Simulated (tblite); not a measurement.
## Dissociation calculation of B$_{4}$NH$_{5}$

The run: dissociation calculation of B$_{4}$NH$_{5}$ (closo-1-NB4 (H on N)). Method and program: GFN1-xTB, U-SCC (tblite 0.8.0).

The geometry comes from this level: GFN2-xTB.

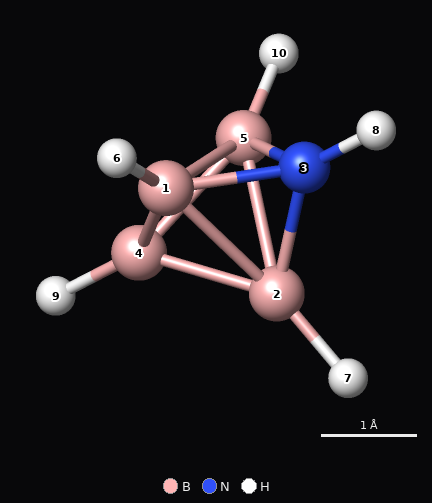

Figure 1. The structure (ball-and-stick view, seen at a tilt; atoms are numbered from 1 in the order of the input).

**Results in brief**

```csv
quantity,value
outcome,converged
total energy,−11.479960 hartree
basis functions,30
largest force,1.811 eV/Å
HOMO,−10.91 eV
LUMO,−5.87 eV
dipole moment,4.36 D
hardware,"1 thread of Intel Xeon @ 2.50GHz (Skylake/Cascade Lake), 189 GiB of memory available, shared host"
wall time,1.2 s
peak memory,0.067 GiB
```

**Input file (calc.py)**
```python
# GFN1-xTB bond snapping energies
import json
import numpy as np
from tblite.interface import Calculator

symbols = ["B", "B", "N", "B", "B", "H", "H", "H", "H", "H"]
numbers = np.array([5, 5, 7, 5, 5, 1, 1, 1, 1, 1])
positions = np.array([  # bohr
    [0.202484, 1.222974, 1.542602],
    [1.205778, -1.557342, -0.190692],
    [1.181362, 1.108117, -1.093698],
    [-1.463895, -1.373226, 1.355160],
    [-1.494225, 0.254093, -1.272183],
    [0.760993, 2.869965, 2.906833],
    [2.855319, -2.933346, -0.711369],
    [2.332565, 2.187301, -2.159088],
    [-2.798987, -2.625737, 2.590833],
    [-2.781393, 0.847183, -2.968420],
])

def run(atoms, charge, uhf):
    calculator = Calculator("GFN1-xTB", numbers[atoms], positions[atoms], charge=charge, uhf=uhf)
    calculator.set("verbosity", 0)
    calculator.add("spin-polarization", 1.0)
    return calculator.singlepoint()

wfn = run(list(range(len(numbers))), 0, 0)
a, b = [0, 1, 2, 3, 4, 5, 7, 8, 9], [6]  # atoms on either side of the bond
channels = [[0, 1, 0, 1], [1, 0, -1, 0]]  # charge and unpaired electrons of a, then of b
print(f"whole molecule: E = {wfn.get('energy'):.8f} Eh")
print("fragment a:", " ".join(symbols[i] for i in a), "  fragment b:", " ".join(symbols[i] for i in b))
de = []
for qa, na, qb, nb in channels:
    ea, eb = run(a, qa, na).get("energy"), run(b, qb, nb).get("energy")
    de.append(float(ea + eb - wfn.get("energy")))
    print(f"a({qa:+d}, {na}) + b({qb:+d}, {nb}): E(a) = {ea:.6f}, E(b) = {eb:.6f} Eh, snapping energy {de[-1] * 27.211386:.3f} eV")
out = {k: np.asarray(wfn.get(k)).tolist() for k in ("energy", "gradient", "charges", "dipole", "orbital-energies", "orbital-occupations")}
out.update(symbols=symbols, positions=(positions * 0.529177210903).tolist(), snap=de)
json.dump(out, open("results.json", "w"))
```

Run as:
```bash
python calc.py
```

**What the program printed**
```
whole molecule: E = -11.47996045 Eh
fragment a: B B N B B H H H H   fragment b: H
a(+0, 1) + b(+0, 1): E(a) = -10.883955, E(b) = -0.437242 Eh, snapping energy 4.320 eV
a(+1, 0) + b(-1, 0): E(a) = -10.428826, E(b) = -0.567809 Eh, snapping energy 13.152 eV
```

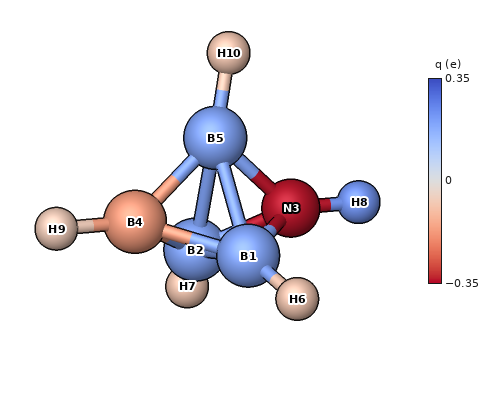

Figure 2. Mulliken charges, as the colour of each atom (ball-and-stick view, seen at a tilt; atoms are numbered from 1 in the order of the input). By element: B −0.17 to +0.19, N −0.34 and H −0.08 to +0.22 e.
